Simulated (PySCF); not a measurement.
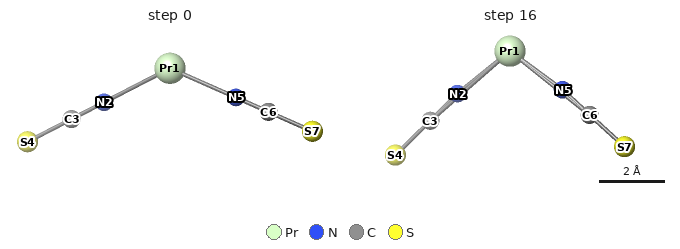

The structure of PrC2N2S2 (charge +1) before (left) and after (right) a relaxation, at one scale.

The picture is a ball-and-stick view, seen at a tilt.

The calculation used RKS PBE0, Pr lcecp-1-SVP with ECP48, N def2-SVP, C def2-SVP, S def2-SVP; non-relativistic Hamiltonian with scalar-relativistic core potentials; density fitting in PySCF 2.14.0. (symmetry kept (C2v))

Q: Describe what moved and what it gained.

A: Over 16 geometry steps the energy falls by 24.0 kcal/mol. Largest force component: 4.2 eV/Å at the start, 0.02 eV/Å at the end. The largest moves after the best rigid fit, 1.03 Å, are those of S4 and S7. Largest moves by element: S 1.03 Å, C 0.63 Å, Pr 0.54 Å, N 0.52 Å. Some distances before and after: Pr1–N2 2.413 → 2.163 Å, Pr1–C3 3.603 → 3.379 Å, C3–S4 1.610 → 1.556 Å, N2–C3 1.190 → 1.220 Å. Among the angles between lasting bonds that change: N2–Pr1–N5 131.8° → 108.4°, Pr1–N5–C6 180.0° → 173.8°.

Timing: the PySCF run behind this (7 atoms in its input) needed 1.9 min (wall time) on 2 threads of Arm Neoverse V1. The host was shared with other jobs.
